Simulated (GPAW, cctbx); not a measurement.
# Bonding in B2W as X-rays see it

Question: by how much does bonding change the X-ray structure factors of B2W, how firmly does DFT give the change, and what does a routine refinement make of it?

The structure was built from the AlB2 structure type, with a starting volume within about 10 % of a database entry's, and then relaxed; it need not be the stable form. All numbers below are calculated.

**1. Relax the structure**

The density hangs on the geometry, so cell and atoms are relaxed first, with the symmetry held. The cutoff is set higher than for the density because stress converges slowly with plane waves.

Settings: GPAW 26.7.0, PBE, 670 eV, 7×7×6 k-points (along the axes of the calculation cell), Fermi–Dirac width 0.1 eV, BFGS to 0.03 eV/Å.

```text
cell
1.0
     3.029024031    0.000000000    0.000000000
    -1.514512015    2.623211759    0.000000000
     0.000000000    0.000000000    3.303180354
W B
1 2
Direct
0.000000000 0.000000000 0.000000000
0.333333333 0.666666667 0.500000000
0.666666667 0.333333333 0.500000000
```

```console
$ OMP_NUM_THREADS=1 gpaw python run.py > gpaw.log
```

```text
BFGS:    0      -25.261797        0.200937
BFGS:    1      -25.263198        0.155082
BFGS:    2      -25.265060        0.023580
cell  3.0389 3.0389 3.3158  90.00 90.00 120.00
volume 26.518 A^3, largest force 0.000 eV/A, largest stress 0.43 GPa
```

After 2 steps the volume has changed by +1.0 % and the energy by -0.003 eV; the largest stress left is 0.43 GPa. It took 43 s on 1 core of Intel(R) Xeon(R) Processor @ 2.80GHz (Skylake/Cascade Lake) (shared host), peak memory 0.18 GiB.

Relaxed structure: P6/mmm (no. 191), a = 3.0389 Å, b = 3.0389 Å, c = 3.3158 Å, α = 90.00°, β = 90.00°, γ = 120.00°.

| atom | mult. | x | y | z |
| --- | --- | --- | --- | --- |
| W1 | 1 | 0 | 0 | 0 |
| B1 | 2 | 1/3 | 2/3 | 1/2 |

**2. The all-electron density**

X-rays see the whole electron density, so the PAW density is rebuilt with its core regions. Subtracting spherical free atoms from the same code cancels the cores and leaves the deformation density Δρ, the part due to bonding.

Settings: PBE, 550 eV, 9×9×7 k-points (along the axes of the calculation cell), Fermi–Dirac width 0.1 eV; primitive cell of 3 atoms.

```console
$ OMP_NUM_THREADS=1 gpaw python run.py > gpaw.log
```

```text
|iter:   1|       0s |  -26.894795 | +0.22 |       |
|iter:   2|       2s |  -26.366024 | -1.94 | -0.94 |
|iter:   3|       4s |  -25.209358 | -0.72 | -1.01 |
...
|iter:   6|      11s |  -25.234673 | -5.09 | -2.97 |
|iter:   7|      13s |  -25.234687c| -6.02 | -3.54 |
|iter:   8|      15s |  -25.234687c| -7.90c| -4.43c|
```

```text
grid (36, 36, 36)  electrons 84.000  moved by bonding 0.447 e
deformation density beyond 0.5 A of the nuclei: max 0.142, min -0.070 e/A^3
atom        x       y       z   Voronoi charge  moment
W 1    0.0000  0.0000  0.0000      0.367       0.00
B 2    0.3333  0.6667  0.5000     -0.183       0.00
B 3    0.6667  0.3333  0.5000     -0.183       0.00
mean inner potential of superposed free atoms 32.661 V
total magnetic moment 0.000 muB
```

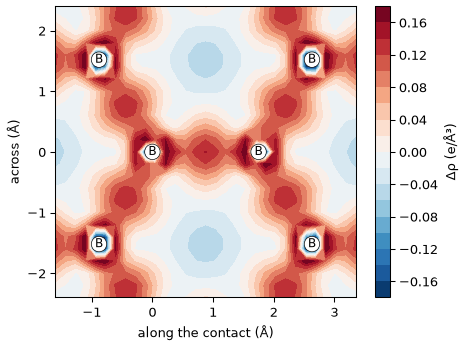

Deformation density in a plane through the shortest contact of the B atom at the origin; red gains electrons, blue loses them.

B gains most (-0.18 e) and W loses most (+0.37 e), which isn't the order of electronegativity: valence and coordination count too, and Voronoi cells cut space at the midplane whatever the atoms' sizes. Such charges fall far short of formal ones, since overlapping free atoms already put density on their neighbours. Along the shortest contact from the B atom at the map's origin, B–B at 1.75 Å, Δρ is +0.14 e/Å³ at the midpoint: a bond charge, the mark of covalency. At the midpoints of other shortest contacts it is -0.01 (W–B, 2.41 Å) and 0.00 (W–W, 3.04 Å) e/Å³. Point values carry grid noise of about 0.01 e/Å³. The run needed 8 iterations, 27 s.

**3. Structure factors**

The Fourier components of Δρ, added to those of the free atoms, give the static X-ray structure factors; the Mott–Bethe relation turns them into the Fourier components V of the potential that fast electrons feel.

```text
static structure factors of the conventional cell: F in electrons, V (Mott-Bethe) in volts
   h  k  l      d  |F| table  |F| free   |F| DFT   change   |V| free  |V| DFT  change %
   0  0  1  3.3158    59.480    59.451    59.054   -0.397     8.645    9.399      8.7
   1  0  0  2.6318    60.402    60.339    60.061   -0.278    10.368   10.702      3.2
   1  0  1  2.0614    61.813    61.710    61.755    0.046    12.699   12.665     -0.3
   0  0  2  1.6579    59.415    59.306    59.340    0.034    11.732   11.715     -0.1
   1  1  0  1.5194    57.379    57.286    57.236   -0.050    10.660   10.680      0.2
   1  0  2  1.4028    50.105    50.025    50.023   -0.002     6.453    6.454      0.0
   1  1  1  1.3813    48.005    47.928    47.997    0.069     5.300    5.278     -0.4
   2  0  0  1.3159    48.689    48.632    48.776    0.144     6.096    6.053     -0.7
   2  0  1  1.2231    50.332    50.296    50.259   -0.036     7.422    7.431      0.1
   1  1  2  1.1202    49.716    49.688    49.702    0.014     7.441    7.438     -0.0
   0  0  3  1.1053    42.994    42.981    42.983    0.002     4.438    4.438     -0.0
   2  0  2  1.0307    42.879    42.861    42.868    0.007     4.799    4.798     -0.0
   1  0  3  1.0190    45.680    45.650    45.669    0.019     5.986    5.983     -0.1
   2  1  0  0.9947    42.002    41.979    41.968   -0.011     4.621    4.623      0.0
```

The largest X-ray change is -0.40 e on 001, 0.7 % of |F|. For electrons V goes as (Z − F)/g², so a change of F counts against Z − F, which is small at low angle and wherever the atoms' terms cancel: |V| of 001 moves by +8.7 % (8.64 to 9.40 V) against -0.7 % in |F|. The last three rows change by 0.02 e or less, against 0.40 e at the top: the effect is concentrated at low angle. The tabulated Hartree–Fock atoms differ from the free DFT atoms by up to 0.11 e, so the choice of reference atom matters too.

**4. How cheap can the run be?**

Cutoff and k-mesh: one is changed at a time, to find what the result needs.

```
         run  ΔF 001 (e)  ΔF 100 (e)  ΔF 200 (e)  q(B) (e)  moved (e)  time
550 eV 9×9×7      -0.397      -0.278      +0.144    -0.183      0.447  27 s
250 eV 9×9×7      -0.381      -0.270      +0.161    -0.174      0.428  17 s
350 eV 9×9×7      -0.394      -0.277      +0.147    -0.184      0.439  17 s
750 eV 9×9×7      -0.397      -0.278      +0.144    -0.183      0.441  41 s
550 eV 3×3×2      -0.385      -0.262      +0.104    -0.171      0.470  13 s
550 eV 5×5×4      -0.403      -0.271      +0.146    -0.183      0.444  18 s
```

Within 0.01 e of the base on all three: 350 eV 9×9×7, 550 eV 5×5×4 and 750 eV 9×9×7. The largest error, 0.040 e, comes with 550 eV 3×3×2. Times are from shared hosts.

**5. What a spherical-atom refinement makes of it**

Routine crystallography fits spherical atoms. To see the bias, intensities are simulated from tabulated atoms plus the DFT change ΔF, so that bonding alone can misfit (1726 reflections of the full sphere, merged to the counts below, to 0.4 Å, 1 % proportional noise plus counting noise, assumed isotropic U as listed, Δρ smeared by the mean U) and refined with cctbx over different ranges.

```
                    range  data      R1  GooF  U W1 (true 0.0041)  U B1 (true 0.0093)  largest shift (Å)  Δρ max, min (e/Å³)
                 all data   118  0.0017  0.99              0.0041              0.0093             0.0000         0.27, -0.43
 low resolution, d > 0.84    20  0.0014  0.81              0.0041              0.0089             0.0000         0.15, -0.10
     high order, d < 0.75    94  0.0018  1.02              0.0041              0.0094             0.0000         0.25, -0.33
occupancies free, d > 0.7    30  0.0013  0.80              0.0041              0.0106             0.0000         0.31, -0.12
```

With all data GooF is 0.99, so at this noise the bonding hardly shows; the top residual peak, near noise level, lies 0.88 Å from B and 0.88 Å from B, between them. No U is off by more than 3 s.u. at low resolution. Symmetry fixes every coordinate, so the shifts are zero by construction. With W1 held at 1 and the scale free, the other occupancies refine to B1 1.032(0.014), within three s.u. of full.

**6. Answer**

Bonding moves 0.45 e in the primitive cell of B2W and changes the structure factors of the conventional cell in the table above by at most 0.40 e (001, 0.7 %). The shortest bond, B–B, has Δρ = +0.14 e/Å³ at its midpoint, a covalent bond charge. Within 0.01 e of the base on all three: 350 eV 9×9×7, 550 eV 5×5×4 and 750 eV 9×9×7. The largest error, 0.040 e, comes with 550 eV 3×3×2. With all data GooF is 0.99, so at this noise the bonding hardly shows. Limits: static density, frozen cores, no spin–orbit coupling.

[Outputs are excerpts: Python notices, other lines and further rows are left out; steps that failed or that the build refused (PBEsol, TPSS) are not shown.]

[Logs are printed without paths, hosts, clocks, repeated set-up lines and the standing remarks that a program may print on its own settings, such as how far it seeks lower states.]
